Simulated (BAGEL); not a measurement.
# CH4ClFSi (SMILES C[SiH](F)Cl) at HF/STO-3G (density fitting with qzvpp-jkfit)

Aim: the energy change on altering one bond length of CH4ClFSi at HF/STO-3G (density fitting with qzvpp-jkfit), from 2 runs. 

The calculation is run with BAGEL 1.2.2.

4 further runs of the same task are left out: 2 that didn't finish, 2 set aside as unsound or not needed.

## (1) The structure to begin with

CH4ClFSi: 8 atoms, total charge 0, spin state singlet. As SMILES, `C[SiH](F)Cl`. The shape is that of a PBE0-D4/def2-TZVP optimisation.

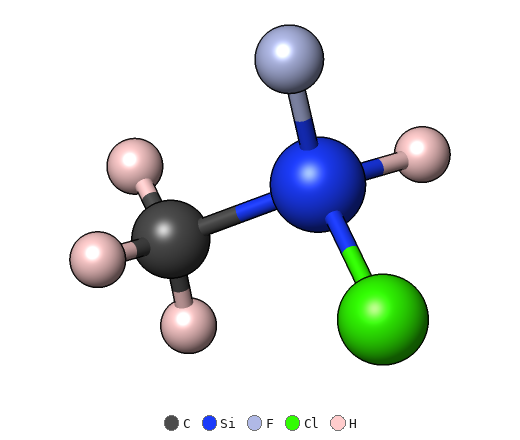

The structure, seen from a chosen angle (carbon dark grey, silicon blue, fluorine light blue, chlorine green, hydrogen pink).

## (2) A single-point energy at HF/STO-3G (density fitting with qzvpp-jkfit)

Contents of input.json:

```json
{ "bagel": [

{
  "title": "molecule",
  "basis": "sto-3g",
  "df_basis": "qzvpp-jkfit",
  "angstrom": true,
  "geometry": [
    { "atom": "C", "xyz": [      -0.276700,       0.958300,       0.083800 ] },
    { "atom": "Si", "xyz": [       0.364000,      -0.761800,      -0.084200 ] },
    { "atom": "F", "xyz": [       0.846000,      -1.290000,       1.340200 ] },
    { "atom": "Cl", "xyz": [      -1.120000,      -2.010100,      -0.735500 ] },
    { "atom": "H", "xyz": [       0.509800,       1.621300,       0.453200 ] },
    { "atom": "H", "xyz": [      -0.620600,       1.332800,      -0.882900 ] },
    { "atom": "H", "xyz": [      -1.115000,       0.988300,       0.783200 ] },
    { "atom": "H", "xyz": [       1.504600,      -0.895900,      -1.013600 ] }
  ]
},

{
  "title": "hf"
},

{
  "title": "print",
  "file": "orbitals.molden",
  "orbitals": true
}

]}
```

Launch:

```console
$ BAGEL_NUM_THREADS=1 BAGEL input.json > input.out
```

The log of the run:

```text
* using 1 threads per process

  ===============================================================
  ===============================================================

  *** Geometry ***

  { "atom" : "C", "xyz" : [     -0.522887,      1.810925,      0.158359 ] },
  { "atom" : "Si", "xyz" : [      0.687860,     -1.439593,     -0.159115 ] },
  { "atom" : "F", "xyz" : [      1.598708,     -2.437747,      2.532611 ] },
  { "atom" : "Cl", "xyz" : [     -2.116493,     -3.798538,     -1.389894 ] },
  { "atom" : "H", "xyz" : [      0.963382,      3.063813,      0.856424 ] },
  { "atom" : "H", "xyz" : [     -1.172764,      2.518627,     -1.668439 ] },
  { "atom" : "H", "xyz" : [     -2.107045,      1.867616,      1.480034 ] },
  { "atom" : "H", "xyz" : [      2.843282,     -1.693006,     -1.915426 ] },

  Number of auxiliary basis functions:      480

  Since a DF basis is specified, we compute 2- and 3-index integrals:
    o Being stored without compression. Storage requirement is 0.004 GB

  Number of basis functions:       32
  Number of electrons      :       50

    * METHOD: MOLECULE                             0.22

  *** RHF ***

  === Nuclear Repulsion ===
   224.3356438901

      * DIIS with orbital gradients will be used.

  === RHF iteration (sto-3g) ===
      0       -877.97411096          0.01266954           0.03
      1       -878.05004250          0.00254398           0.03
      2       -878.05307901          0.00068712           0.02
      3       -878.05343446          0.00014400           0.03
      4       -878.05345051          0.00003875           0.03
      5       -878.05345162          0.00000633           0.03
      6       -878.05345165          0.00000088           0.02
      7       -878.05345165          0.00000024           0.03
      8       -878.05345165          0.00000006           0.03
      9       -878.05345165          0.00000002           0.02
     10       -878.05345165          0.00000000           0.03
    * SCF iteration converged.

    * Permanent dipole moment:
           (   -0.634019,    -0.966515,    -0.013435) a.u.

    * METHOD: HF                                   0.44

    * METHOD: PRINT                                0.00

  ===============================================================
```

Run time: 0.87 s. Hardware: 1 thread of Intel Xeon Platinum 8375C at 2.90GHz (Ice Lake), shared host; peak memory 0.08 GiB.

## (3) The distorted shape, same level

Contents of calc.json:

```json
{ "bagel" : [

{
  "title" : "molecule",
  "basis" : "sto-3g",
  "df_basis" : "qzvpp-jkfit",
  "angstrom" : true,
  "geometry" : [
    { "atom" : "C", "xyz" : [       0.465314,       1.582462,       0.409456 ] },
    { "atom" : "Si", "xyz" : [       1.106014,      -0.137638,       0.241456 ] },
    { "atom" : "F", "xyz" : [       1.588014,      -0.665838,       1.665856 ] },
    { "atom" : "Cl", "xyz" : [      -1.120000,      -2.010100,      -0.735500 ] },
    { "atom" : "H", "xyz" : [       1.251814,       2.245462,       0.778856 ] },
    { "atom" : "H", "xyz" : [       0.121414,       1.956962,      -0.557244 ] },
    { "atom" : "H", "xyz" : [      -0.372986,       1.612462,       1.108856 ] },
    { "atom" : "H", "xyz" : [       2.246614,      -0.271738,      -0.687944 ] }
  ]
},

{ "title" : "hf", "charge" : 0 },

{ "title" : "print", "file" : "orbitals.molden", "orbitals" : true }

]}
```

Launch:

```console
$ BAGEL_NUM_THREADS=1 BAGEL calc.json > calc.out
```

The log of the run:

```text
* using 1 threads per process

  ===============================================================
  ===============================================================

  *** Geometry ***

  { "atom" : "C", "xyz" : [      0.879316,      2.990420,      0.773760 ] },
  { "atom" : "Si", "xyz" : [      2.090064,     -0.260098,      0.456286 ] },
  { "atom" : "F", "xyz" : [      3.000912,     -1.258251,      3.148012 ] },
  { "atom" : "Cl", "xyz" : [     -2.116493,     -3.798538,     -1.389894 ] },
  { "atom" : "H", "xyz" : [      2.365586,      4.243308,      1.471825 ] },
  { "atom" : "H", "xyz" : [      0.229439,      3.698122,     -1.053039 ] },
  { "atom" : "H", "xyz" : [     -0.704841,      3.047112,      2.095434 ] },
  { "atom" : "H", "xyz" : [      4.245485,     -0.513510,     -1.300026 ] },

  Number of auxiliary basis functions:      480

  Since a DF basis is specified, we compute 2- and 3-index integrals:
    o Being stored without compression. Storage requirement is 0.004 GB

  Number of basis functions:       32
  Number of electrons      :       50

    * METHOD: MOLECULE                             0.29

  *** RHF ***

  === Nuclear Repulsion ===
   191.4467819797

      * DIIS with orbital gradients will be used.

  === RHF iteration (sto-3g) ===
      0       -877.77359339          0.01427627           0.03
      1       -877.89452296          0.00484804           0.03
      2       -877.90293312          0.00106313           0.03
      3       -877.90370958          0.00024094           0.03
      4       -877.90375290          0.00009146           0.03
      5       -877.90376029          0.00002008           0.03
      6       -877.90376061          0.00000426           0.03
      7       -877.90376062          0.00000108           0.04
      8       -877.90376062          0.00000036           0.04
      9       -877.90376062          0.00000016           0.03
     10       -877.90376062          0.00000006           0.03
     11       -877.90376062          0.00000003           0.04
     12       -877.90376062          0.00000001           0.03
     13       -877.90376062          0.00000000           0.03
    * SCF iteration converged.

    * Permanent dipole moment:
           (   -1.853028,    -2.064201,    -0.606261) a.u.

    * METHOD: HF                                   0.58

    * METHOD: PRINT                                0.00

  ===============================================================
```

Run time: 1.1 s. Hardware: 1 thread of Intel Xeon Platinum 8375C at 2.90GHz (Ice Lake), shared host; peak memory 0.08 GiB.

## (4) Summary of results

At HF/STO-3G (density fitting with qzvpp-jkfit):

| quantity | value |
| --- | --- |
| first shape: total energy | -878.05345 Eh |
| first shape: dipole moment | 2.94 D |
| first shape: HOMO energy | -10.13 eV |
| first shape: LUMO energy | 9.73 eV |
| first shape: HOMO–LUMO gap | 19.86 eV |
| distorted shape: total energy | -877.90376 Eh |
| distorted shape: dipole moment | 7.22 D |
| distorted shape: HOMO energy | -7.04 eV |
| distorted shape: LUMO energy | 2.23 eV |
| distorted shape: HOMO–LUMO gap | 9.27 eV |
| energy change with the Si2–Cl4 bond stretched from 2.046 to 3.069 Å | 4.073 eV |

With the Si2–Cl4 bond stretched from 2.046 to 3.069 Å the energy rises by 4.07 eV (393 kJ/mol). The first shape isn't relaxed at this level, so the change isn't measured from a minimum. A restricted reference can't describe the breaking bond well at this length. The minimal basis adds a large error of its own.
